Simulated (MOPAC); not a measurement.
# Run report: CH$_{3}$AlBFO (charge −1), geometry relaxation (part 1 of 2)

- system: CH$_{3}$AlBFO, charge −1, multiplicity 2
- method: MNDOD, unrestricted, COSMO solvent hexane (MOPAC 23.2.5)

The geometry comes from this level: GFN2-xTB.

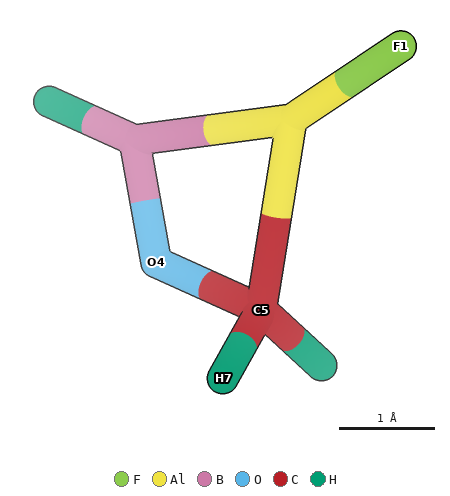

The starting structure (stick view, seen at a tilt; atoms are numbered from 1 in the order of the input). Sticks mark near contacts.

## Results in brief

- outcome: converged
- heat of formation: −179.21 kcal/mol
- basis functions: 28
- largest force: 0.002 eV/Å
- ⟨S²⟩: 0.752
- hardware: 1 thread of Arm Neoverse N1, 98 GiB of memory available, shared host
- peak memory: 0.12 GiB

## Remarks

Notes on the run: HEAT OF FORMATION IS ESSENTIALLY STATIONARY. MOPAC's energies along a path are heats of formation.

## Input (job.mop)
```
MNDOD DOUBLET UHF GNORM=0.05 CYCLES=200 CHARGE=-1 EPS=1.88 AUX(PRECISION=9) THREADS=1
mol.xyz

F  -2.07831 1 -0.74722 1  1.93564 1
Al -0.77291 1 -0.21617 1  1.06454 1
B   1.07482 1  0.67578 1  0.69071 1
O   0.87635 1  0.36172 1 -0.56261 1
C  -0.32274 1 -0.32781 1 -0.95319 1
H   2.05071 1  1.23557 1  1.00822 1
H  -0.81085 1  0.27590 1 -1.73085 1
H  -0.01707 1 -1.25777 1 -1.45246 1
```

## File mol.xyz
```
8

F     -2.078310    -0.747220     1.935640
Al    -0.772910    -0.216170     1.064540
B      1.074820     0.675780     0.690710
O      0.876350     0.361720    -0.562610
C     -0.322740    -0.327810    -0.953190
H      2.050710     1.235570     1.008220
H     -0.810850     0.275900    -1.730850
H     -0.017070    -1.257770    -1.452460
```

Run as:
```bash
obabel mol.xyz -omop -xk "MNDOD DOUBLET UHF GNORM=0.05 CYCLES=200 CHARGE=-1 EPS=1.88 AUX(PRECISION=9) THREADS=1" -O job.mop
mopac job.mop
```

## Output
```
MOPAC v23.2.5
MNDOD CALCULATION RESULTS

 *  MNDOD      - The MNDOD Hamiltonian to be used
 *  DOUBLET    - SPIN STATE DEFINED AS A DOUBLET
 *  UHF        - UNRESTRICTED HARTREE-FOCK CALCULATION
 *
 *
 *
 *                 CHARGE ON SYSTEM = -1
 *
 *
 *
 *  EPS=1.88   - USE COSMO IMPLICIT SOLVATION MODEL
 *  THREADS=1  - MULTI-THREADING NOT USED
 *  CYCLES=    - DO A MAXIMUM OF 200 STEPS
 *  GNORM      - EXIT WHEN GRADIENT NORM DROPS BELOW 0.050
 *  AUX        - OUTPUT AUXILIARY INFORMATION
MNDOD DOUBLET UHF GNORM=0.05 CYCLES=200 CHARGE=-1 EPS=1.88 AUX(PRECISION=9) THREADS=1
 mol.xyz

   ATOM   CHEMICAL          X               Y               Z
  NUMBER   SYMBOL      (ANGSTROMS)     (ANGSTROMS)     (ANGSTROMS)

     1       F         -2.07831000  *  -0.74722000  *   1.93564000  *
     2      Al         -0.77291000  *  -0.21617000  *   1.06454000  *
     3       B          1.07482000  *   0.67578000  *   0.69071000  *
     4       O          0.87635000  *   0.36172000  *  -0.56261000  *
     5       C         -0.32274000  *  -0.32781000  *  -0.95319000  *
     6       H          2.05071000  *   1.23557000  *   1.00822000  *
     7       H         -0.81085000  *   0.27590000  *  -1.73085000  *
     8       H         -0.01707000  *  -1.25777000  *  -1.45246000  *

          CARTESIAN COORDINATES

    NO.       ATOM           X           Y           Z

     1         F         -2.0783     -0.7472      1.9356
     2        Al         -0.7729     -0.2162      1.0645
     3         B          1.0748      0.6758      0.6907
     4         O          0.8763      0.3617     -0.5626
     5         C         -0.3227     -0.3278     -0.9532
     6         H          2.0507      1.2356      1.0082
     7         H         -0.8109      0.2759     -1.7309
     8         H         -0.0171     -1.2578     -1.4525

           Empirical Formula: C H3 O F Al B  =     8 atoms

      MOLECULAR POINT GROUP   :   Cs

 DOUBLET STATE CALCULATION

          UHF CALCULATION, NO. OF ALPHA ELECTRONS =   14
                           NO. OF BETA  ELECTRONS =   13

          Geometry optimization using EF

          DIAGONAL MATRIX USED AS START HESSIAN
```

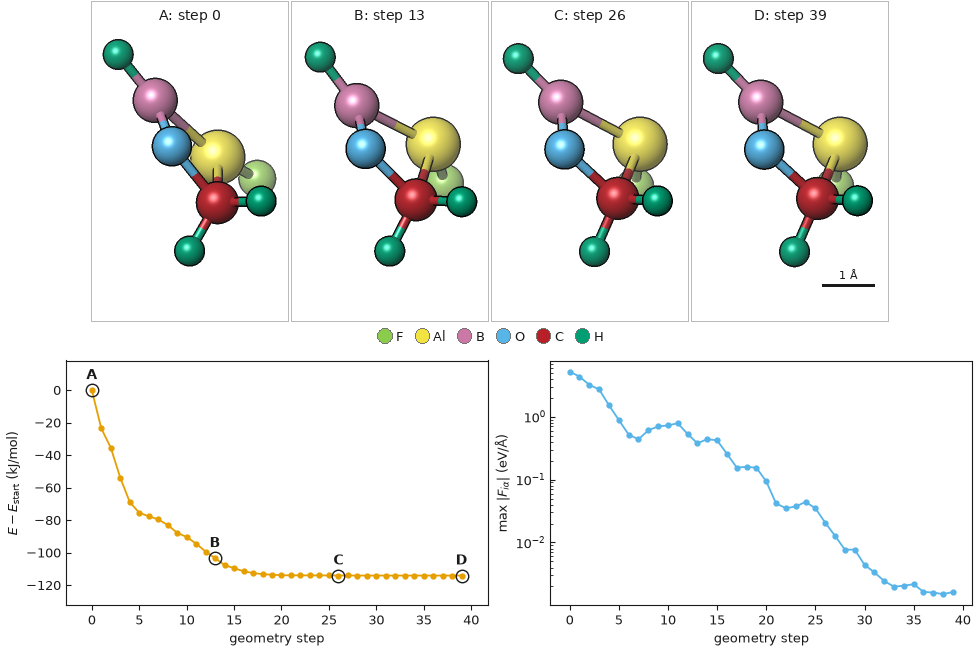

Frames of the relaxation (ball-and-stick view, seen at a tilt) above the curves, on which the letters mark them (steps are counted from 0).

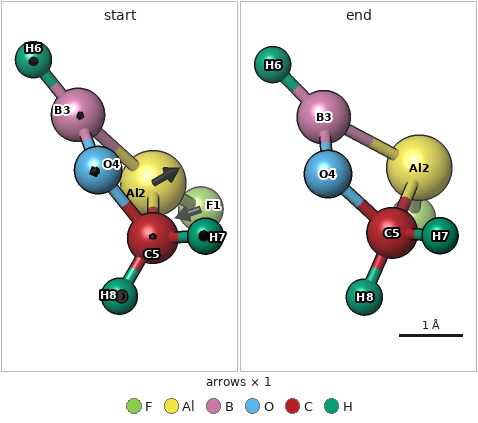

Before (left) and after (right) the relaxation, at one scale (ball-and-stick view, seen at a tilt). The black arrows give the displacements, at true length. Al2 moves most after the best rigid fit: 0.52 Å. Largest moves by element: Al 0.52 Å, F 0.45 Å, H 0.27 Å, O 0.18 Å, B 0.12 Å, C 0.09 Å. Among the contacts that change: F1–Al2 1.657 → 1.780 Å, B3–O4 1.307 → 1.371 Å, Al2–C5 2.070 → 2.100 Å, C5–H7 1.099 → 1.124 Å. Among the angles that change: F1–Al2–B3 158.3° → 128.3°, B3–O4–C5 120.2° → 106.3°, F1–Al2–C5 131.8° → 120.7°. Over 39 geometry steps the energy falls by 114.1 kJ/mol. Largest force component: 5.2 eV/Å at the start, 0.0016 eV/Å at the end. (Atoms are counted from 1 in the order of the input.)

```
 CYCLE:     1 TIME:   0.031 TIME LEFT:  2.00D  GRAD.:   213.802 HEAT: -151.9554
 CYCLE:     2 TIME:   0.008 TIME LEFT:  2.00D  GRAD.:   160.076 HEAT: -157.5859
 CYCLE:     3 TIME:   0.008 TIME LEFT:  2.00D  GRAD.:   165.031 HEAT: -160.4141
 CYCLE:     4 TIME:   0.008 TIME LEFT:  2.00D  GRAD.:   118.554 HEAT: -164.8305
 CYCLE:     5 TIME:   0.016 TIME LEFT:  2.00D  GRAD.:    73.954 HEAT: -168.4015
 CYCLE:     6 TIME:   0.023 TIME LEFT:  2.00D  GRAD.:    33.881 HEAT: -169.9844
 CYCLE:     7 TIME:   0.008 TIME LEFT:  2.00D  GRAD.:    22.977 HEAT: -170.4949
 CYCLE:     8 TIME:   0.008 TIME LEFT:  2.00D  GRAD.:    17.784 HEAT: -170.9547
 CYCLE:     9 TIME:   0.008 TIME LEFT:  2.00D  GRAD.:    22.104 HEAT: -171.7754
 CYCLE:    10 TIME:   0.008 TIME LEFT:  2.00D  GRAD.:    33.282 HEAT: -172.9333
 CYCLE:    11 TIME:   0.008 TIME LEFT:  2.00D  GRAD.:    39.056 HEAT: -173.5413
 CYCLE:    12 TIME:   0.008 TIME LEFT:  2.00D  GRAD.:    36.877 HEAT: -174.5197
 CYCLE:    13 TIME:   0.008 TIME LEFT:  2.00D  GRAD.:    25.666 HEAT: -175.6908
 CYCLE:    14 TIME:   0.008 TIME LEFT:  2.00D  GRAD.:    22.510 HEAT: -176.6542
 CYCLE:    15 TIME:   0.016 TIME LEFT:  2.00D  GRAD.:    20.244 HEAT: -177.6846
 CYCLE:    16 TIME:   0.008 TIME LEFT:  2.00D  GRAD.:    18.256 HEAT: -178.1278
 CYCLE:    17 TIME:   0.008 TIME LEFT:  2.00D  GRAD.:    12.953 HEAT: -178.5857
 CYCLE:    18 TIME:   0.008 TIME LEFT:  2.00D  GRAD.:     9.290 HEAT: -178.8405
 CYCLE:    19 TIME:   0.008 TIME LEFT:  2.00D  GRAD.:     7.164 HEAT: -179.0134
 CYCLE:    20 TIME:   0.008 TIME LEFT:  2.00D  GRAD.:     6.959 HEAT: -179.0887
 CYCLE:    21 TIME:   0.008 TIME LEFT:  2.00D  GRAD.:     3.664 HEAT: -179.1715
 CYCLE:    22 TIME:   0.008 TIME LEFT:  2.00D  GRAD.:     2.208 HEAT: -179.1836
 CYCLE:    23 TIME:   0.008 TIME LEFT:  2.00D  GRAD.:     1.660 HEAT: -179.1859
 CYCLE:    24 TIME:   0.008 TIME LEFT:  2.00D  GRAD.:     1.622 HEAT: -179.1890
 CYCLE:    25 TIME:   0.008 TIME LEFT:  2.00D  GRAD.:     1.705 HEAT: -179.1963
 CYCLE:    26 TIME:   0.008 TIME LEFT:  2.00D  GRAD.:     1.472 HEAT: -179.2024
 CYCLE:    27 TIME:   0.008 TIME LEFT:  2.00D  GRAD.:     0.978 HEAT: -179.2133
 CYCLE:    28 TIME:   0.008 TIME LEFT:  2.00D  GRAD.:     0.626 HEAT: -179.2072
 CYCLE:    29 TIME:   0.008 TIME LEFT:  2.00D  GRAD.:     0.407 HEAT: -179.2161
 CYCLE:    30 TIME:   0.008 TIME LEFT:  2.00D  GRAD.:     0.406 HEAT: -179.2149
 CYCLE:    31 TIME:   0.008 TIME LEFT:  2.00D  GRAD.:     0.234 HEAT: -179.2148
 CYCLE:    32 TIME:   0.008 TIME LEFT:  2.00D  GRAD.:     0.122 HEAT: -179.2148
 CYCLE:    33 TIME:   0.008 TIME LEFT:  2.00D  GRAD.:     0.091 HEAT: -179.2147
 CYCLE:    34 TIME:   0.000 TIME LEFT:  2.00D  GRAD.:     0.092 HEAT: -179.2147
 CYCLE:    35 TIME:   0.008 TIME LEFT:  2.00D  GRAD.:     0.095 HEAT: -179.2147
 CYCLE:    36 TIME:   0.008 TIME LEFT:  2.00D  GRAD.:     0.095 HEAT: -179.2147
 CYCLE:    37 TIME:   0.008 TIME LEFT:  2.00D  GRAD.:     0.077 HEAT: -179.2146
 CYCLE:    38 TIME:   0.008 TIME LEFT:  2.00D  GRAD.:     0.067 HEAT: -179.2146
 CYCLE:    39 TIME:   0.008 TIME LEFT:  2.00D  GRAD.:     0.066 HEAT: -179.2146
 CYCLE:    40 TIME:   0.008 TIME LEFT:  2.00D  GRAD.:     0.069 HEAT: -179.2146

 HEAT OF FORMATION IS ESSENTIALLY STATIONARY

 -------------------------------------------------------------------------------
 MNDOD DOUBLET UHF GNORM=0.05 CYCLES=200 CHARGE=-1 EPS=1.88 AUX(PRECISION=9) THREADS=1
 mol.xyz

     GEOMETRY OPTIMISED USING EIGENVECTOR FOLLOWING (EF).
     SCF FIELD WAS ACHIEVED

                              MNDOD CALCULATION

          FINAL HEAT OF FORMATION =       -179.21462 KCAL/MOL =    -749.83395 KJ/MOL
          VAN DER WAALS AREA      =        119.60 SQUARE ANGSTROMS

          DIELECTRIC ENERGY       =         -0.90653 EV
          COSMO AREA              =        119.60 SQUARE ANGSTROMS
          COSMO VOLUME            =        109.09 CUBIC ANGSTROMS

          GRADIENT NORM           =          0.06893          =       0.02437 PER ATOM
          IONIZATION POTENTIAL    =          4.076028 EV
          ALPHA SOMO LUMO (EV)    =         -4.076  4.867
          BETA  SOMO LUMO (EV)    =         -6.166  3.980
          NO. OF ALPHA ELECTRONS  =         14
          NO. OF BETA  ELECTRONS  =         13
          MOLECULAR WEIGHT        =         87.8240         POINT GROUP:  C1

          MOLECULAR DIMENSIONS (Angstroms)

            Atom       Atom       Distance
            H     6    F     1     4.41621
            F     1    H     7     3.47998
           Al     2    H     8     2.11825

          SCF CALCULATIONS        =         44

          WALL-CLOCK TIME         =      0.375 SECONDS
          COMPUTATION TIME        =      0.371 SECONDS

   ATOM   CHEMICAL          X               Y               Z
  NUMBER   SYMBOL      (ANGSTROMS)     (ANGSTROMS)     (ANGSTROMS)

     1       F         -1.80799333  *  -1.03141071  *   1.98757594  *
     2      Al         -1.04005137  *   0.21330152  *   0.97229507  *
     3       B          0.97000028  *   0.59348115  *   0.71843562  *
     4       O          1.02545480  *   0.19796216  *  -0.59307871  *
     5       C         -0.29897240  *  -0.26410884  *  -0.93351222  *
     6       H          2.01236495  *   1.00547716  *   1.11647321  *
     7       H         -0.66759417  *   0.30395666  *  -1.83012735  *
     8       H         -0.24623862  *  -1.34189822  *  -1.24698281  *

                             CARTESIAN COORDINATES

   1    F       -1.807993330    -1.031410710     1.987575941
   2   Al       -1.040051372     0.213301518     0.972295069
   3    B        0.970000282     0.593481146     0.718435619
   4    O        1.025454803     0.197962157    -0.593078710
   5    C       -0.298972403    -0.264108844    -0.933512216
   6    H        2.012364953     1.005477163     1.116473209
   7    H       -0.667594171     0.303956661    -1.830127345
   8    H       -0.246238622    -1.341898220    -1.246982807

           Empirical Formula: C H3 O F Al B  =     8 atoms

      MOLECULAR POINT GROUP   :   C1

          ALPHA EIGENVALUES
 -40.05931 -39.12900 -24.17170 -16.67742 -13.21781 -12.53808 -12.13743 -11.66672
 -11.64006 -11.44492  -8.81686  -7.48336  -6.25259  -4.07603   4.86683   4.98460
   6.06442   6.93819   7.55520   7.64814   7.96170   9.55869  10.58308  15.95508
  16.19758  17.48438  18.17518  19.15332

           BETA EIGENVALUES
 -40.01774 -39.03397 -24.15837 -16.62837 -13.16766 -12.49683 -11.96889 -11.63112
 -11.50422 -11.38809  -8.77910  -7.16419  -6.16605   3.98014   5.16045   5.43988
   6.44048   7.17768   7.61337   7.86925   8.01316   9.66041  10.64015  16.71257
  16.87059  18.04357  18.47048  19.46649

              NET ATOMIC CHARGES AND DIPOLE CONTRIBUTIONS

  ATOM NO.   TYPE          CHARGE      No. of ELECS.   s-Pop       p-Pop       d-Pop
    1          F          -0.378697        7.3787     1.82277     5.55593
    2         Al           0.155221        2.8448     0.93223     1.59167     0.32088
    3          B          -0.227190        3.2272     1.40362     1.82357
    4          O          -0.223159        6.2232     1.78112     4.44203
    5          C          -0.094654        4.0947     1.29886     2.79579
    6          H          -0.153011        1.1530     1.15301
    7          H          -0.040112        1.0401     1.04011
    8          H          -0.038398        1.0384     1.03840
 DIPOLE           X         Y         Z       TOTAL
 POINT-CHG.    -2.892     0.337    -0.168     2.916
 HYBRID         1.674    -1.039    -0.889     2.162
 SUM           -1.217    -0.702    -1.057     1.758

          ATOMIC ORBITAL ELECTRON POPULATIONS

     Atom    s        px        py        pz      x^2-y^2     xz        z^2       yz        xy
    1  F   1.82277   1.87774   1.82740   1.85079
    2 Al   0.93223   0.55592   0.59933   0.43642   0.05561   0.05718   0.08666   0.06229   0.05914
    3  B   1.40362   0.81524   0.34517   0.66315
    4  O   1.78112   1.37893   1.61534   1.44777
    5  C   1.29886   0.85778   0.84253   1.09548
    6  H   1.15301
    7  H   1.04011
    8  H   1.03840

                    (SZ)    =    0.500000
                    (S**2)  =    0.752282

          ATOMIC ORBITAL SPIN POPULATIONS

    Atom   Total    s     px     py     pz   x^2-y^2  xz     z^2    yz     xy
         Atomic
    1  F  0.0237  0.000  0.003  0.021 -0.001
    2 Al  0.9218  0.295  0.229  0.382  0.009  0.001 -0.000  0.002 -0.000  0.005
    3  B  0.0211  0.011 -0.009  0.005  0.014
    4  O  0.0152  0.000 -0.001  0.005  0.011
    5  C  0.0034  0.001  0.005 -0.002  0.000
    6  H  0.0109  0.011
    7  H -0.0010 -0.001
    8  H  0.0049  0.005

 *                    *
 * JOB ENDED NORMALLY *
 *                    *

 TOTAL JOB TIME:             0.38 SECONDS

 == MOPAC DONE ==
```

## Trajectory as extended XYZ (Å, eV, eV/Å), 26 of the 40 frames kept, from step=0 to step=39
```
8
Properties=species:S:1:pos:R:3:forces:R:3 step=0 energy=-6.58941
F    -2.0783   -0.7472    1.9356   -3.0436  -1.2246   2.1479
Al   -0.7729   -0.2162    1.0645    2.9960   1.3798  -1.2340
B     1.0748    0.6758    0.6907   -2.3254  -0.5745   3.7857
O     0.8763    0.3617   -0.5626    2.4903   0.4233  -5.2020
C    -0.3227   -0.3278   -0.9532    0.2271   0.3569   1.5173
H     2.0507    1.2356    1.0082    0.3164   0.1328  -0.1938
H    -0.8108    0.2759   -1.7308   -0.7023   0.4784  -0.5233
H    -0.0171   -1.2578   -1.4525    0.0415  -0.9722  -0.2976
8
Properties=species:S:1:pos:R:3:forces:R:3 step=2 energy=-6.95621
F    -2.1811   -0.8014    2.0403    2.1129   0.8184  -1.3311
Al   -0.7117   -0.1586    1.0332   -3.1993  -1.0712   2.1785
B     0.9831    0.6061    0.6912    2.5117   1.5318   1.8294
O     0.9703    0.4061   -0.6392   -0.7341  -0.8866  -2.6239
C    -0.2982   -0.3166   -0.9574    1.6321   0.1795  -0.0857
H     2.0510    1.2370    1.0254   -1.9196  -1.0695  -0.1776
H    -0.8352    0.2774   -1.7343   -0.1931   0.0054  -0.0665
H    -0.0222   -1.3104   -1.4398   -0.2106   0.4922   0.2769
8
Properties=species:S:1:pos:R:3:forces:R:3 step=3 energy=-7.14773
F    -2.1545   -0.7852    1.9707   -0.9139  -0.4807   0.7725
Al   -0.7569   -0.1803    1.1693    1.8012   0.8304  -2.2116
B     1.0020    0.6236    0.6838    0.2531  -0.1353  -1.0775
O     0.9713    0.4047   -0.7001   -0.9135  -0.4133   1.0470
C    -0.2714   -0.3115   -1.0066    1.3229   0.7679   2.7133
H     2.0240    1.2118    1.0234   -0.9939  -0.5010  -0.0721
H    -0.8412    0.2689   -1.7264   -0.6338   0.4480  -0.7974
H    -0.0289   -1.3046   -1.4121    0.0779  -0.5160  -0.3742
```
